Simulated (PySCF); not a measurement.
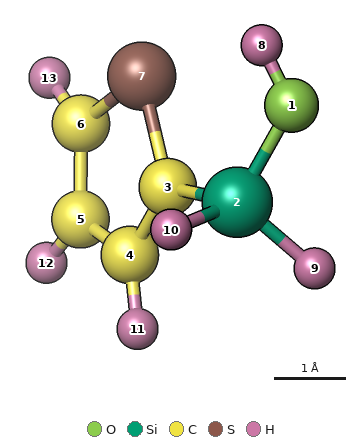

Fig. 1: The structure as given in the input (ball-and-stick view, seen at an oblique angle; atoms are numbered from 1 in the order of the input). Bond lengths as drawn: C–C 1.36 to 1.41 Å, C–H 1.07 to 1.08 Å, C–S 1.72 to 1.74 Å, C–Si 1.88 Å, H–O 0.95 Å, H–Si 1.46 to 1.47 Å and O–Si 1.62 Å.

# C₄H₆OSSi: NMR shielding calculation

C₄H₆OSSi, computed with GIAO wB97X-D/pcseg-1 NMR shielding, non-relativistic, gas phase (PySCF 2.14.0).

Some settings of this run were made unusual or wrong on purpose. The geometry comes from this level: GFN2-xTB. Figures and captions count atoms from 1; the log counts them from 0 in places.

## The input
```
{"job": {"kind": "nmr", "xc": "wB97X-D", "basis": "pcseg-1", "pop": true, "scf": {"aux": "cc-pvdz-ri", "max_cycle": 92}}, "charge": 0, "multiplicity": 1}
O     -2.740270     1.143825    -0.444406
Si    -2.017501    -0.271860    -0.123090
C     -0.154115    -0.053545     0.002650
C      0.768062    -0.908119     0.529698
C      2.097992    -0.442724     0.450322
C      2.183463     0.774149    -0.144726
S      0.641746     1.365303    -0.612571
H     -2.409585     1.748337    -1.103537
H     -2.588455    -0.636266     1.165745
H     -2.283459    -1.246761    -1.186277
H      0.493271    -1.851336     0.968347
H      2.949087    -0.986914     0.820213
H      3.055378     1.366398    -0.340096
```

The first line tells a small driver script what to run in PySCF; the rest is the geometry in Å.

Hardware: 1 CPU thread, shared host.

Launch command:
```bash
OMP_NUM_THREADS=1 python <driver script> task.json out
```

## Log
```
final grid: 111944 points
cycle   1  E = -918.7818378695  dE =  1.368e+00  |g| = 6.500e-01  |ddm| = 4.002e+00
cycle   2  E = -918.7729113032  dE =  8.927e-03  |g| = 7.364e-01  |ddm| = 1.141e+00
cycle   3  E = -918.8709552130  dE = -9.804e-02  |g| = 4.747e-02  |ddm| = 6.089e-01
cycle   4  E = -918.8715180766  dE = -5.629e-04  |g| = 1.963e-02  |ddm| = 8.897e-02
cycle   5  E = -918.8716043362  dE = -8.626e-05  |g| = 9.956e-03  |ddm| = 3.350e-02
cycle   6  E = -918.8716316758  dE = -2.734e-05  |g| = 1.509e-03  |ddm| = 1.305e-02
cycle   7  E = -918.8716325438  dE = -8.680e-07  |g| = 6.255e-04  |ddm| = 3.268e-03
cycle   8  E = -918.8716326924  dE = -1.486e-07  |g| = 1.805e-04  |ddm| = 1.274e-03
cycle   9  E = -918.8716327084  dE = -1.594e-08  |g| = 6.790e-05  |ddm| = 4.447e-04
cycle  10  E = -918.8716327119  dE = -3.553e-09  |g| = 2.775e-05  |ddm| = 2.038e-04
cycle  11  E = -918.8716327124  dE = -4.702e-10  |g| = 1.366e-05  |ddm| = 7.904e-05
converged SCF energy = -918.8716327124

GIAO shielding tensors (ppm)
atom      isotropic    diamagn.    paramagn.     s11        s22        s33       span
  0 O      327.469     384.147     -56.678    304.665    321.605    356.136     51.471
  1 Si     375.677     879.733    -504.056    338.970    353.655    434.406     95.436
  2 C       48.238     261.720    -213.482    -29.229     24.214    149.730    178.959
  3 C       60.256     254.217    -193.961    -29.032     47.492    162.308    191.340
  4 C       65.811     255.382    -189.571    -15.682     52.878    160.238    175.920
  5 C       56.404     262.902    -206.498    -36.627     47.908    157.931    194.558
  6 S      252.491    1059.806    -807.314     86.632    301.315    369.527    282.895
  7 H       30.697      30.908      -0.211     21.562     27.517     43.012     21.450
  8 H       26.564      29.504      -2.939     22.241     25.596     31.855      9.614
  9 H       26.290      29.415      -3.125     22.346     25.194     31.329      8.983
 10 H       24.711      32.323      -7.611     21.231     24.423     28.480      7.249
 11 H       24.687      30.440      -5.753     21.507     24.926     27.627      6.120
 12 H       24.399      30.565      -6.165     21.710     24.002     27.486      5.777
```

## What the run reported

| quantity | value |
| --- | --- |
| outcome | converged |
| total energy | −918.871633 hartree |
| HOMO | −8.85 eV |
| LUMO | 0.94 eV |
| dipole moment | 1.70 D |
| isotropic shielding, O | 327.5 ppm |
| isotropic shielding, Si | 375.7 ppm |
| isotropic shielding, C | 48.2 to 65.8 ppm |
| isotropic shielding, S | 252.5 ppm |
| isotropic shielding, H | 24.4 to 30.7 ppm |
| wall time | 12 s |
| peak memory | 0.61 GiB |

Some settings of this run were drawn to be unusual or wrong. It converged; results that depend on the unusual settings are not reference values.

Hardware: one thread of Arm Neoverse V2. The machine was shared with other jobs.
